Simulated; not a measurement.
# F2S: harmonic frequencies at the relaxed geometry, by script

At which frequencies does F2S vibrate? Wanted for F2S: harmonic frequencies at the relaxed geometry.

All numbers are computed with an electronic-structure code, driven from Python. Level of theory: B3LYP+D3(BJ)/6-31G*.

## 1. The system

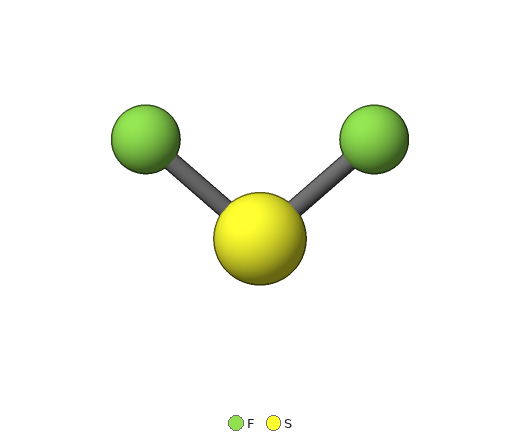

The starting structure, viewed from a chosen angle; fluorine green, sulfur yellow.

The script holds or builds the structure itself.

## 2. The script

Input file freq_f2s.py:

```python
import dft as az
import numpy as np

GEOMETRY = '''
F    -1.20050   -0.35510    0.00000
S    -0.00350    0.69800    0.00000
F     1.20400   -0.34290    0.00000
'''

geometry = az.Crystal.molecule()
for line in GEOMETRY.strip().splitlines():
    symbol, *xyz = line.split()
    geometry = geometry.atom(symbol, [float(v) for v in xyz])

calculation = (
    geometry.calculation()
    .basis(gaussian='6-31G*')
    .functional('B3LYP', dispersion='d3bj')
)
symbols = [site.symbol for site in geometry.cartesian_sites]
start = np.array([site.position_ang for site in geometry.cartesian_sites], dtype=float)
r = calculation.relax(force_tolerance=0.003).run().report
end = np.array(r['positions_ang'])

print('final positions (A) and the move of each atom')
for symbol, xyz, old in zip(symbols, end, start):
    print(f'{symbol:2s} {xyz[0]:10.5f} {xyz[1]:10.5f} {xyz[2]:10.5f}   {np.linalg.norm(xyz - old):7.4f}')

minimum = az.Crystal.molecule()
for symbol, place in zip(symbols, end):
    minimum = minimum.atom(symbol, place.tolist())
vibrating = (
    minimum.calculation()
    .basis(gaussian='6-31G*')
    .functional('B3LYP', dispersion='d3bj')
    .phonons(temperatures=(200, 600, 100))
)
vib = vibrating.run().report['vibrations']
sums = vib['harmonic_sums']
modes = [m['omega_inv_cm'] for m in sums['modes_at_gamma'] if m['rigid_motion'] == 'no']
for number, w in enumerate(modes, start=1):
    print(f'mode {number:2d} {w:9.1f} 1/cm {w / 8065.544 * 1000:8.2f} meV')
print('imaginary modes:', sum(w < 0 for w in modes), ' zero-point energy:', round(sums['zero_point_energy_ev'], 4), 'eV')
print('T (K)   F_vib (eV)   S_vib (meV/K)   C_vib (meV/K)')
for row in zip(sums['temperatures_k'], sums['vibrational_free_energy_ev'], vib['entropy_ev_per_k'], vib['heat_capacity_ev_per_k']):
    print(f'{row[0]:6.1f} {row[1]:11.4f} {1000 * row[2]:13.4f} {1000 * row[3]:15.4f}')
```

## 3. The input behind the calls

The package turns the script's settings into the engine's input (first run):

```yaml
crystal:
  periodic: [false, false, false]
  atoms:
    - { symbol: F, position_ang: [-1.2005, -0.3551, 0.0] }
    - { symbol: S, position_ang: [-0.0035, 0.698, 0.0] }
    - { symbol: F, position_ang: [1.204, -0.3429, 0.0] }
basis:
  gaussian:
    orbitals: "6-31G*"
hamiltonian:
  xc: b3lyp
  dispersion: d3bj
relax:
  f_tol: 0.003
```

## 4. Running it

Run with:

```sh
python freq_f2s.py
```

Standard output:

```text
final positions (A) and the move of each atom
F    -1.24211   -0.35484   -0.00000    0.0416
S    -0.00353    0.69708    0.00000    0.0009
F     1.24564   -0.34224   -0.00000    0.0416
mode  1     318.2 1/cm    39.45 meV
mode  2     821.3 1/cm   101.82 meV
mode  3     829.7 1/cm   102.87 meV
imaginary modes: 0  zero-point energy: 0.1221 eV
T (K)   F_vib (eV)   S_vib (meV/K)   C_vib (meV/K)
 200.0      0.1201        0.0346          0.0728
 300.0      0.1147        0.0742          0.1248
 400.0      0.1052        0.1159          0.1640
 500.0      0.0916        0.1555          0.1903
 600.0      0.0742        0.1918          0.2077
```

Run time: 12 s. Hardware: 1 thread of Arm Neoverse V1, shared host; peak memory 0.17 GiB.

## 5. Inputs of later runs

The engine's inputs for the other runs:

Run 2, against run 1:

```diff
@@ -4,3 +4,3 @@
-    - { symbol: F, position_ang: [-1.2005, -0.3551, 0.0] }
-    - { symbol: S, position_ang: [-0.0035, 0.698, 0.0] }
-    - { symbol: F, position_ang: [1.204, -0.3429, 0.0] }
+    - { symbol: F, position_ang: [-1.2421084200296824, -0.3548362359704376, -4.887218758897831e-14] }
+    - { symbol: S, position_ang: [-0.003528841859657471, 0.6970784340331551, 1.2293976666597831e-12] }
+    - { symbol: F, position_ang: [1.2456372618893399, -0.34224219806271744, -1.1805254790708046e-12] }
@@ -13,2 +13,5 @@
-relax:
-  f_tol: 0.003
+phonons:
+  temperatures:
+    t_min: 200.0
+    t_max: 600.0
+    t_step: 100.0
```

## 6. What each run gave

One row for each of the 2 runs:

```csv
run,kind of run,energy from run 2 (eV),SCF cycles in all,CPU time (s)
1,relaxation,0.0000,60,6.4
2,phonons,0.0000,58,5.3
```

## 7. Path of the relaxation of run 1

Step by step:

```csv
step,energy from step 1 (eV),largest force component (eV/Å)
1,0.0000,1.1534
2,-0.0231,0.6768
3,-0.0365,0.0159
4,-0.0365,0.0082
5,-0.0365,0.0000
```

Step 1 is the start.

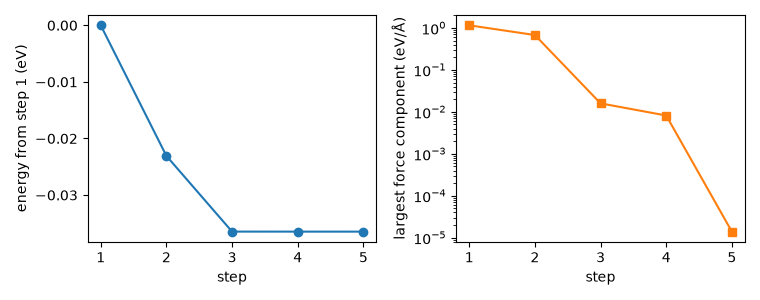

Energy and largest force along the relaxation.

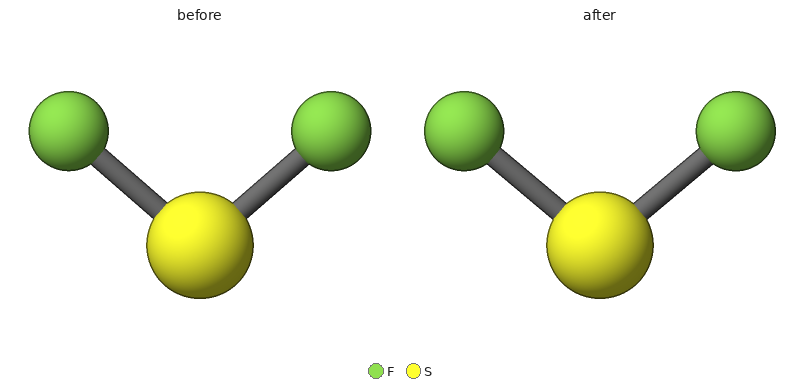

Before and after, at one scale.

Before: Bond lengths: F1–S2 1.594 Å, S2–F3 1.594 Å. Angles: F1–S2–F3 97.9°.

After: Bond lengths: F1–S2 1.625 Å, S2–F3 1.625 Å. Angles: F1–S2–F3 99.9°.

## 8. Vibrations

Frequencies (cm⁻¹; negative: imaginary): 318, 821, 830.

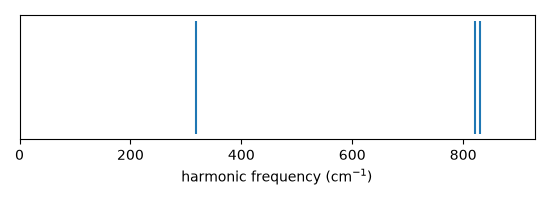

The harmonic frequencies as lines of equal height (no intensities).

## 9. Results

| quantity | value |
| --- | --- |
| runs compared | 2 |
| moves of the relaxation of run 1 | 4 |
| energy gained in run 1 | 0.036 eV |
| last largest force component of run 1 | 0.0000 eV/Å |
| highest frequency | 830 cm⁻¹ |
| imaginary modes | 0 |
| zero-point energy | 0.122 eV |

In words: Run 1: The relaxation took 4 moves; the largest shift is 0.042 Å. All frequencies are real, so the geometry is a minimum. The values are harmonic; measured fundamentals also hold anharmonic shifts, mostly downward for stretches. The frequencies are harmonic and unscaled, in a modest basis. b3lyp holds the VWN-RPA fit, as in Gaussian; the form of ORCA and Turbomole is b3lyp5.
